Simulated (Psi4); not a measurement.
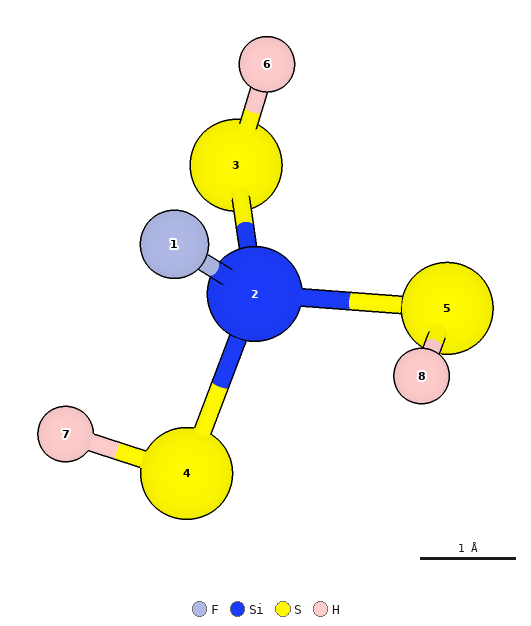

Fig. 1: The input geometry (ball-and-stick view, seen at a tilt; atoms are numbered from 1 in the order of the input). Bond lengths as drawn: F–Si 1.60 Å, H–S 1.35 Å and S–Si 2.11 Å.

## Run report: SiH3S3F, property calculation (part 1 of 2)

SiH3S3F, SMILES F[Si](S)(S)S, computed with PBE0/def2-TZVPP, RKS, dispersion D4 (Psi4 1.11).

The geometry was optimised with PBE0/def2-TZVP.

The input (input.inp)
```
memory 5.5 GB

molecule {
  F     -1.058997     0.608666     1.196004
  Si    -0.079117     0.052707     0.066175
  S      1.913360     0.551079     0.557592
  S     -0.585297     0.921673    -1.791201
  S     -0.273993    -2.046872    -0.056264
  H      1.818922     0.050723     1.803873
  H     -0.550968     2.177212    -1.306621
  H     -1.616189    -1.999291    -0.149499
  symmetry c1
}

set {
  basis                def2-TZVPP
  scf_type             df
  dft_radial_points    99
  dft_spherical_points 590
}

energy_value, wavefunction = energy('pbe0-d4', return_wfn=True)
oeprop(wavefunction, 'DIPOLE', 'MULLIKEN_CHARGES', 'LOWDIN_CHARGES', 'WIBERG_LOWDIN_INDICES', title='PBE0-D4')
print_variables()
```

Machine: 2 threads of Intel Xeon (Sapphire Rapids), 32 GiB of memory available, shared host.

Launched with:
```bash
psi4 -i input.inp -o input.out -n 2
```

The program's output
```
Psi4 1.11 release

   => Loading Basis Set <=

    Name: DEF2-TZVPP
    Role: ORBITAL
    Keyword: BASIS

   => PBE0-D4(BJ,EEQ)ATM: Empirical Dispersion <=

        a1 =       0.400856
        a2 =       5.029288
       alp =      16.000000
        s6 =       1.000000
        s8 =       1.200655
        s9 =       1.000000
        ga =       3.000000
        gc =       2.000000
        wf =       6.000000

         ---------------------------------------------------------
                                   SCF
                              RKS Reference
                        2 Threads,   5245 MiB Core
         ---------------------------------------------------------

  ==> Geometry <==

    Molecular point group: c1
    Full point group: C1

    Geometry (in Angstrom), charge = 0, multiplicity = 1:

       Center              X                  Y                   Z               Mass
    ------------   -----------------  -----------------  -----------------  -----------------
         F           -1.134500802069     0.643529514999     1.307821810682    18.998403162730
         SI          -0.154620802069     0.087570514999     0.177992810682    27.976926534650
         S            1.837856197931     0.585942514999     0.669409810682    31.972071174400
         S           -0.660800802069     0.956536514999    -1.679383189318    31.972071174400
         S           -0.349496802069    -2.012008485001     0.055553810682    31.972071174400
         H            1.743418197931     0.085586514999     1.915690810682     1.007825032230
         H           -0.626471802069     2.212075514999    -1.194803189318     1.007825032230
         H           -1.691692802069    -1.964427485001    -0.037681189318     1.007825032230

  Running in c1 symmetry.

  Rotational constants: A =      0.05886  B =      0.05877  C =      0.04206 [cm^-1]
  Rotational constants: A =   1764.63598  B =   1761.74167  C =   1261.03964 [MHz]
  Nuclear repulsion =  448.773826558660630

  Charge       = 0
  Multiplicity = 1
  Electrons    = 74
  Nalpha       = 37
  Nbeta        = 37

  ==> Algorithm <==

  SCF Algorithm Type is DF.
  DIIS enabled.
  MOM disabled.
  Fractional occupation disabled.
  Guess Type is SAD.
  Energy threshold   = 1.00e-06
  Density threshold  = 1.00e-06
  Integral threshold = 1.00e-12

  ==> Primary Basis <==

  Basis Set: DEF2-TZVPP
    Blend: DEF2-TZVPP
    Number of shells: 85
    Number of basis functions: 241
    Number of Cartesian functions: 273
    Spherical Harmonics?: true
    Max angular momentum: 3

  ==> DFT Potential <==

   => LibXC <=

    Version 7.1.2

   => Composite Functional: PBE0-D4BJEEQATM <=

    PBE0-d4bjeeqatm Hyb-GGA Exchange-Correlation Functional

    Deriv               =              1
    GGA                 =           TRUE
    Meta                =          FALSE

    Exchange Hybrid     =           TRUE
    MP2 Hybrid          =          FALSE

   => Exchange Functionals <=

    0.7500   Perdew, Burke & Ernzerhof

   => Exact (HF) Exchange <=

    0.2500               HF

   => Correlation Functionals <=

    1.0000   Perdew, Burke & Ernzerhof

   => LibXC Density Thresholds  <==

    XC_HYB_GGA_XC_PBEH:  1.00E-15

   => Molecular Quadrature <=

    Radial Scheme          =       TREUTLER
    Pruning Scheme         =           NONE
    Nuclear Scheme         =       TREUTLER

    Blocking Scheme        =         OCTREE
    BS radius alpha        =              1
    Pruning alpha          =              1
    Radial Points          =             99
    Spherical Points       =            590
    Total Points           =         441068
    Total Blocks           =           3202
    Max Points             =            256
    Max Functions          =            206
    Weights Tolerance      =       1.00E-15

   => Loading Basis Set <=

    Name: (DEF2-TZVPP AUX)
    Role: JKFIT
    Keyword: DF_BASIS_SCF

  ==> Integral Setup <==

  DFHelper Memory: AOs need 0.268 GiB; user supplied 2.002 GiB.
  SCF_SUBTYPE=INCORE selected. In-core MEM_DF algorithm will be used.
  Using in-core AOs.

  ==> MemDFJK: Density-Fitted J/K Matrices <==

    J tasked:                   Yes
    K tasked:                   Yes
    wK tasked:                   No
    Memory [MiB]:              2049
    Algorithm:                 Core
    Schwarz Cutoff:           1E-12
    Mask sparsity (%):       9.4351
    Fitting Condition:        1E-10

   => Auxiliary Basis Set <=

  Basis Set: (DEF2-TZVPP AUX)
    Blend: DEF2-UNIVERSAL-JKFIT
    Number of shells: 195
    Number of basis functions: 643
    Number of Cartesian functions: 773
    Spherical Harmonics?: true
    Max angular momentum: 4

  Cached 100.0% of DFT collocation blocks in 1.840 [GiB].

  Minimum eigenvalue in the overlap matrix is 2.3189110270E-03.
  Reciprocal condition number of the overlap matrix is 4.5287397422E-04.
    Using symmetric orthogonalization.

  ==> Pre-Iterations <==

  SCF Guess: Superposition of Atomic Densities via on-the-fly atomic UHF (no occupation information).

   -------------------------
    Irrep   Nso     Nmo
   -------------------------
     A        241     241
   -------------------------
    Total     241     241
   -------------------------

  ==> Iterations <==

                           Total Energy        Delta E     RMS |[F,P]|

   @DF-RKS iter SAD: -1585.12320470021791   -1.58512e+03   0.00000e+00
   @DF-RKS iter   1: -1585.20593855055313   -8.27339e-02   3.10624e-03 ADIIS/DIIS
   @DF-RKS iter   2: -1585.21222633972070   -6.28779e-03   2.85938e-03 ADIIS/DIIS
   @DF-RKS iter   3: -1585.34998512021389   -1.37759e-01   7.23179e-04 ADIIS/DIIS
   @DF-RKS iter   4: -1585.35866191053356   -8.67679e-03   8.37828e-05 DIIS
   @DF-RKS iter   5: -1585.35881814874369   -1.56238e-04   3.09759e-05 DIIS
   @DF-RKS iter   6: -1585.35884424388996   -2.60951e-05   6.93591e-06 DIIS
   @DF-RKS iter   7: -1585.35884530258681   -1.05870e-06   1.57736e-06 DIIS
   @DF-RKS iter   8: -1585.35884536452500   -6.19382e-08   7.33930e-07 DIIS
  Energy and wave function converged.

  ==> Post-Iterations <==

   Electrons on quadrature grid:
      Ntotal   =   74.0000003801 ; deviation = 3.801e-07

    Orbital Energies [Eh]
    ---------------------

    Doubly Occupied:

       1A    -89.036978     2A    -89.036976     3A    -89.036942
       4A    -66.337396     5A    -24.776276     6A     -8.018271
       7A     -8.018265     8A     -8.018232     9A     -5.954046
      10A     -5.954040    11A     -5.954007    12A     -5.951208
      13A     -5.951204    14A     -5.951169    15A     -5.947265
      16A     -5.947256    17A     -5.947223    18A     -5.408393
      19A     -3.743269    20A     -3.742393    21A     -3.742386
      22A     -1.234727    23A     -0.797077    24A     -0.760750
      25A     -0.760681    26A     -0.566416    27A     -0.491465
      28A     -0.480170    29A     -0.480109    30A     -0.443274
      31A     -0.443009    32A     -0.394779    33A     -0.354831
      34A     -0.354766    35A     -0.300983    36A     -0.294976
      37A     -0.294720

    Virtual:

      38A     -0.001662    39A      0.009701    40A      0.009786
      41A      0.011170    42A      0.024456    43A      0.047126
      44A      0.047158    45A      0.144136    46A      0.144168
      47A      0.164800    48A      0.166852    49A      0.166934
      50A      0.188191    51A      0.200554    52A      0.200764
      53A      0.223111    54A      0.239700    55A      0.239978
      56A      0.264221    57A      0.279364    58A      0.300580
      59A      0.300764    60A      0.323971    61A      0.324300
      62A      0.333457    63A      0.366309    64A      0.378606
      65A      0.378989    66A      0.440079    67A      0.440474
      68A      0.462402    69A      0.472996    70A      0.497620
      71A      0.497851    72A      0.530616    73A      0.539998
      74A      0.540364    75A      0.613417    76A      0.619577
      77A      0.619664    78A      0.648941    79A      0.657313
      80A      0.657441    81A      0.680732    82A      0.739679
      83A      0.740186    84A      0.784728    85A      0.809006
      86A      0.809225    87A      0.840424    88A      0.847438
      89A      0.848118    90A      0.896955    91A      0.898384
      92A      0.899167    93A      0.985444    94A      1.046436
      95A      1.047087    96A      1.074654    97A      1.111788
      98A      1.113076    99A      1.150869   100A      1.151166
     101A      1.186388   102A      1.213013   103A      1.213283
     104A      1.214008   105A      1.230778   106A      1.265256
     107A      1.265679   108A      1.330480   109A      1.446179
     110A      1.456554   111A      1.456704   112A      1.499271
     113A      1.499425   114A      1.511787   115A      1.511994
     116A      1.534079   117A      1.546458   118A      1.546820
     119A      1.563157   120A      1.585910   121A      1.586207
     122A      1.594960   123A      1.627065   124A      1.639139
     125A      1.639815   126A      1.684797   127A      1.685658
     128A      1.719371   129A      1.764274   130A      1.764362
     131A      1.778949   132A      1.817476   133A      1.817574
     134A      1.832500   135A      1.843076   136A      1.855286
     137A      1.855400   138A      1.873010   139A      1.904018
     140A      1.904307   141A      1.925144   142A      1.947335
     143A      2.016181   144A      2.016486   145A      2.064598
     146A      2.064783   147A      2.182151   148A      2.233516
     149A      2.235008   150A      2.259683   151A      2.332726
     152A      2.354529   153A      2.354951   154A      2.427329
     155A      2.427799   156A      2.433151   157A      2.522836
     158A      2.524066   159A      2.575741   160A      2.595074
     161A      2.595636   162A      2.648513   163A      2.700520
     164A      2.701075   165A      3.272379   166A      3.272893
     167A      3.294019   168A      3.307422   169A      3.307781
     170A      3.310766   171A      3.366087   172A      3.366536
     173A      3.596091   174A      3.620860   175A      3.620930
     176A      3.699994   177A      3.741564   178A      3.741742
     179A      3.742122   180A      3.952331   181A      3.968854
     182A      3.969156   183A      3.973612   184A      3.991821
     185A      3.992182   186A      3.992334   187A      4.032473
     188A      4.032684   189A      4.127032   190A      4.455465
     191A      4.456741   192A      4.557924   193A      4.594184
     194A      4.594491   195A      4.834219   196A      4.834563
```

Time and hardware: the Psi4 run behind this (8 atoms in its input) took 16 s of wall time on 2 threads of Intel Xeon Platinum 8488C (Sapphire Rapids). The machine was shared with other jobs, which can slow a run.
